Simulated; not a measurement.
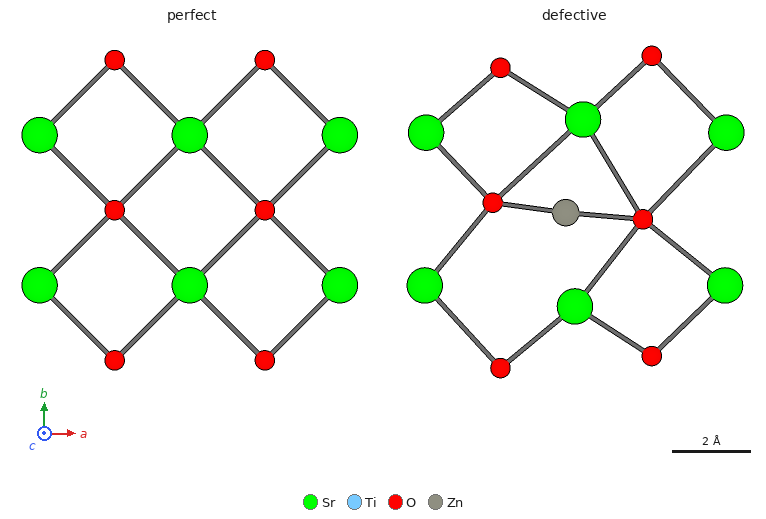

Left: perfect SrTiO₃. Right: the same region with one point defect, after relaxing the atoms in a supercell of 40 sites. A ball-and-stick model of the atoms within 4.6 Å of one point, in a slice 3.4 Å thick across the line of sight, seen along the c axis.

All numbers below come from an electronic-structure code, DFT, PBEsol, PAW, plane waves. Settings: plane-wave cutoff 420 eV; k-point mesh 1 × 1 × 1; mesh shifted by (0.25, 0.25, 0.25); collinear spin. Fermi-Dirac smearing of 0.01 eV. The axes drawn are those of the host's conventional cell.

What kind of defect was made?

Answer. An extra zinc atom is put between the host's atoms (an interstitial).

The charge state of the cell is 0.

How does the lattice respond?

Answer. The Zn atom starts with 2 Sr at 1.94 to 1.95 Å, 4 O at 1.94 to 1.95 Å around its place and ends with 4 O at 1.91 to 2.01 Å. Of the host's atoms, a strontium atom moves furthest from its site, by 0.54 Å. The Zn atom itself moves 0.17 Å from where it was put. The cell's net moment is 2.00 μB.

Limits of the set-up: the periodic images lie only 7.8 Å apart, so the values are limited by the cell's size.

Time and hardware: the PBEsol relaxation behind this (41 atoms in its input) took 52 s (wall time) on one NVIDIA H100 GPU, with 2 threads of AMD EPYC 7R13. Command: `dft run in.yaml --threads 2 --pin off --max-ram 30400MiB --runs-dir r --events-out ev --progress --plain --backend cuda --devices 0, --max-vram 18GiB`. The machine was shared, and the program was a development build.
